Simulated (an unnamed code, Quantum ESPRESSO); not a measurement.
# GaN, zinc blende or diamond type, strained in the (001) plane: the gap on the mesh at a withheld member of a series

Method. Quantum ESPRESSO 7.5, PBE, GBRV ultrasoft. The cubic cell is relaxed first; each member is held at its strain in the plane while the axis along [001] relaxes. pwcond (ikind = 0) gives the complex bands along [001] at three points across. Fixed occupations. The series steps biaxial strain in the plane.

```
biaxial strain in the plane  gap on the mesh (eV)
                       -4 %                 1.675
                       -3 %                 1.651
                       -2 %                 1.624
                       -1 %                 1.595
                        0 %                 1.563
                        1 %                 1.442
                        2 %                 1.326
                        3 %                 1.215
```

One more run was made and is withheld. What is the gap on the mesh at 4 %?

**Worked estimate.** The rows at 2 % and 3 % give a slope of (1.215 − (1.326))/(3 − (2)) = −0.111, so a straight line gives 1.104 eV. A parabola through these and the row at 1 % gives 1.109 eV.

What the calculation gave: 1.109 eV. The line misses by −0.005 and the parabola by 0.000 eV. Both misses are under 5 % of the step from the nearer row.

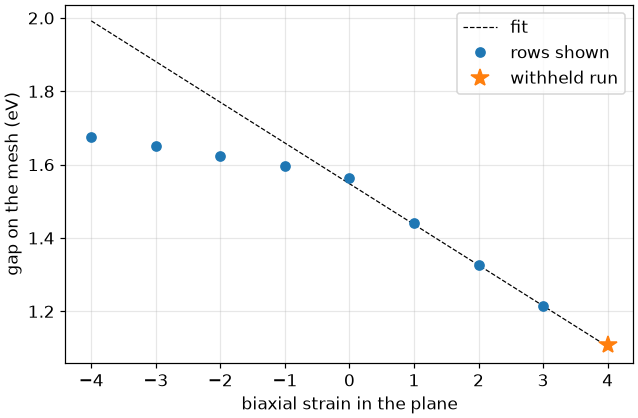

The rows shown, the fit and the withheld run.

**Limits.** Atoms keep their symmetric sites, so polar or tilted distortions are left out; semilocal gaps and decay constants are too small; no spin-orbit coupling; three points across.

Wall times in the study that this comes from, which may hold more runs than are used here (PBE, GaN, 4 atoms), all on 4 MPI ranks of Intel Xeon at 2.70GHz, shared host:

| program | run | k-mesh | cutoff | runs | wall time |
| --- | --- | --- | --- | --- | --- |
| Quantum ESPRESSO's pw.x | cell relaxation | 8×8×6 | 50 Ry | 9 | 50 s to 1.9 min each |
| Quantum ESPRESSO's pw.x | SCF | 8×8×6 | 40 Ry | 9 | 14 to 19 s each |
| Quantum ESPRESSO's pwcond.x | complex bands | – | – | 9 | 1.8 to 2.9 min each |

Each time is that of one step. Some steps read the files of earlier runs, which need not all be listed here.

[Logs are printed without paths, hosts, clocks, repeated set-up lines and the standing remarks that a program may print on its own settings, such as how far it seeks lower states.]
